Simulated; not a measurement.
SnH5O2F: several calculations on one system

**1. Relaxation**

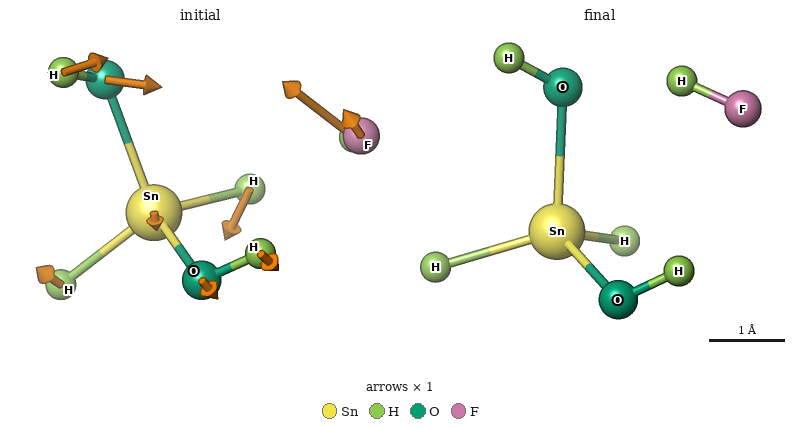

The structure of SnH5O2F before (left) and after (right) a relaxation, at one scale. The orange arrows give the displacements, at their true length.

A ball-and-stick model, seen face on.

The run was meant to prepare an end point of a later path (reaction) calculation, from a guessed geometry; whether the relaxed structure still is that end point isn't judged here.

Method: RHF/def2-SVP. Set-up: no spin polarisation; force threshold 0.03 eV/Å; at most 50 steps.

### Summarise the run.

After 24 accepted moves (30 points after the start) the energy has fallen by 11.9 kcal/mol. Largest force component: 0.41 eV/Å at the start, 0.021 eV/Å at the end. The line search rejected the trial steps at points 2, 7, 9, 15, 24, 29 of the run, counted from 0. An H atom moves most after the best rigid fit: 1.59 Å. By element the largest moves are H 1.59 Å, O 0.79 Å, F 0.53 Å, Sn 0.30 Å. Some distances before and after: H–Sn 1.730 → 1.692 Å, O–Sn 1.959 → 1.996 Å, F–H 0.910 → 0.922 Å. Bond angles that change, for instance: O–Sn–O 109.6° → 104.4°, H–Sn–H 114.9° → 118.1°, O–Sn–H 111.1° → 108.6°. Among other motions, groups turn about O–Sn by about 45°, O–Sn by about 25°.

Limits of the set-up: Hartree-Fock leaves out electron correlation.

**2. Relaxation**

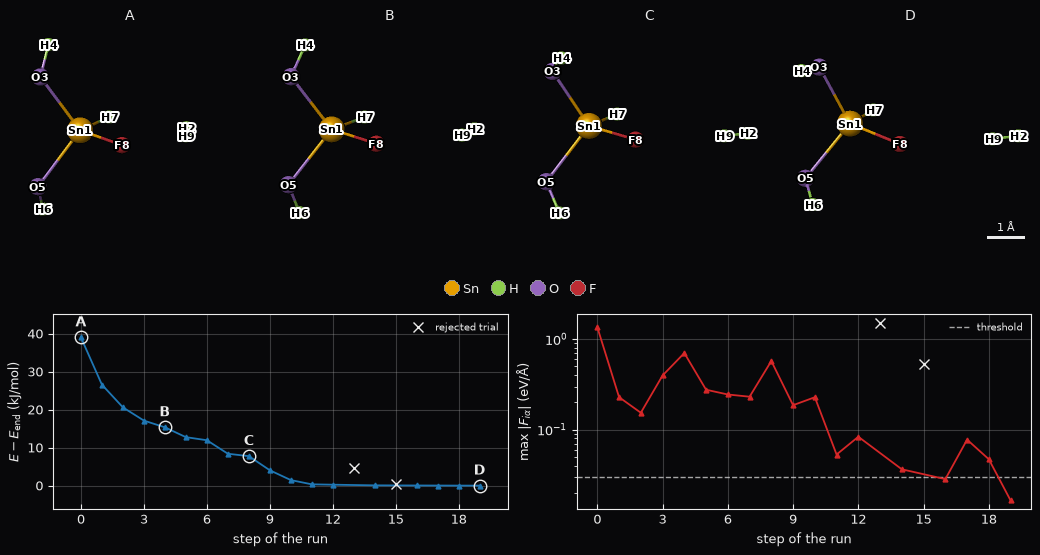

Frames of a relaxation of SnH5O2F, marked on the history of the run. Style: ball-and-stick. Shown at a tilt.

The run was meant to prepare an end point of a later path (reaction) calculation, from a guessed geometry; whether the relaxed structure still is that end point isn't judged here.

Computed with RHF/def2-SVP. (no spin polarisation; force threshold 0.03 eV/Å; at most 50 steps)

**What happens along the run?**

The largest move after the best rigid fit is that of H2, 1.58 Å. Largest moves by element: H 1.58 Å, F 0.72 Å, Sn 0.59 Å, O 0.52 Å. Near-neighbour distances that change, for instance: H2–H9 0.711 → 0.748 Å, Sn1–F8 1.891 → 1.920 Å, Sn1–H7 1.687 → 1.679 Å, Sn1–O3 1.942 → 1.936 Å. Bond angles that change, for instance: H7–Sn1–F8 113.9° → 110.8°, O3–Sn1–O5 107.1° → 110.1°, O5–Sn1–H7 112.9° → 115.2°. Among other motions, groups turn about Sn1–O3 by about 165°, Sn1–O5 by about 105°. After 17 accepted moves (19 points after the start) the energy has fallen by 39.0 kJ/mol. Largest force component: 1.4 eV/Å at the start, 0.017 eV/Å at the end. The line search rejected the trial steps at points 13, 15 of the run, counted from 0. The forces were under the threshold at step 16 (counted from 0), but the run went on from there. Cost: 43 s on 1 thread of Arm Neoverse V2 (shared host), peak memory 0.18 GiB. From step 0 to 4: H2 moves most (0.78 Å), energy −23.7 kJ/mol. From step 4 to 8: H4 moves most (0.63 Å), energy −7.59 kJ/mol. From step 8 to 19: H4 moves most (0.65 Å), energy −7.76 kJ/mol.

Limits of the set-up: Hartree-Fock leaves out electron correlation.

**3. Path**

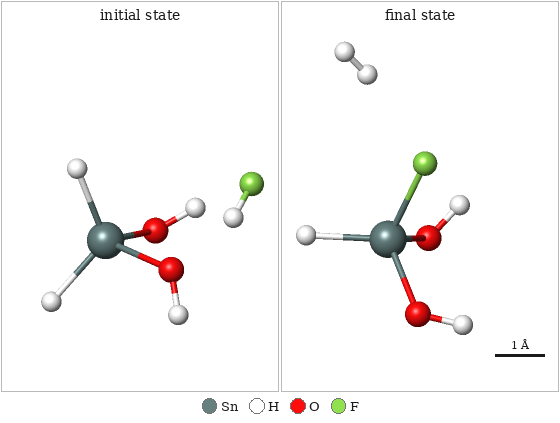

The two relaxed end points of a path for SnH₅O₂F. The picture is a ball-and-stick view, seen from a free direction.

Method: RHF/def2-SVP.

Set-up: 7 movable images; climbing image; force threshold 0.05 eV/Å; iteration limit 60.

Start:
```xyz
9

Sn   -0.3631   -0.5427    0.1835
H    -0.5701   -0.7802    1.8462
O     1.5570   -0.0394   -0.0276
H     2.0126   -0.2640   -0.8252
O    -1.3446    1.0021   -0.4887
H    -1.0312    1.8384   -0.1705
H    -0.6997   -1.8400   -0.8565
F     1.0620    2.2837    0.9175
H     1.5033    1.5578    0.5595
```

End:
```xyz
9

Sn    0.0096   -0.0211   -0.6107
H     0.4366    0.0652    4.0726
O     1.6445   -0.3926   -1.5780
H     2.1100    0.3189   -1.9924
O    -1.1080    1.1958   -1.6304
H    -1.2214    2.0758   -1.3022
H    -0.7377   -1.4463   -0.1306
F     0.4957    1.0406    0.9134
H     0.4969    0.3793    3.3967
```

What barrier does the band find between them, and by what path?

The energy climbs by 2.44 eV to image 4 and then falls by 2.22 eV, so the end point sits at +0.22 eV. Breaking: F8–H9 (0.92 → 1.19 at the top → 2.57 Å), Sn1–H2 (1.69 → 2.02 at the top → 4.70 Å). Forming: H2–H9 (3.38 → 0.98 at the top → 0.75 Å), Sn1–F8 (3.25 → 2.11 at the top → 1.92 Å). The band converged in 25 iterations. The largest component of the band force went from 220 to 0.049 eV/Å. The climbing image converged on the top of the path. Its vibrational analysis gives one imaginary mode (1674i cm⁻¹), as a transition state must have.

Energies of the converged images:

| image | path (Å) | E (eV) |
| --- | --- | --- |
| 0 | 0.00 | 0.000 |
| 1 | 1.33 | 0.075 |
| 2 | 2.66 | 0.437 |
| 3 | 3.98 | 0.694 |
| 4 | 5.31 | 2.437 |
| 5 | 6.66 | 0.648 |
| 6 | 8.02 | 0.327 |
| 7 | 9.37 | 0.225 |
| 8 | 10.72 | 0.216 |

The geometry at the top of the path:

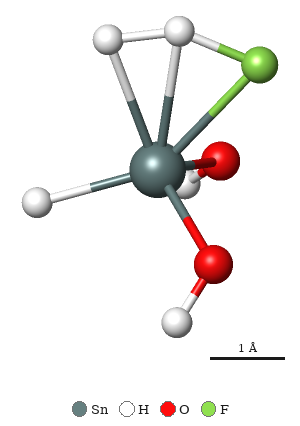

Limits of the set-up: Hartree-Fock leaves out electron correlation.

Cost: 5.6 min on 1 thread of Arm Neoverse V2 (shared host), peak memory 0.19 GiB.
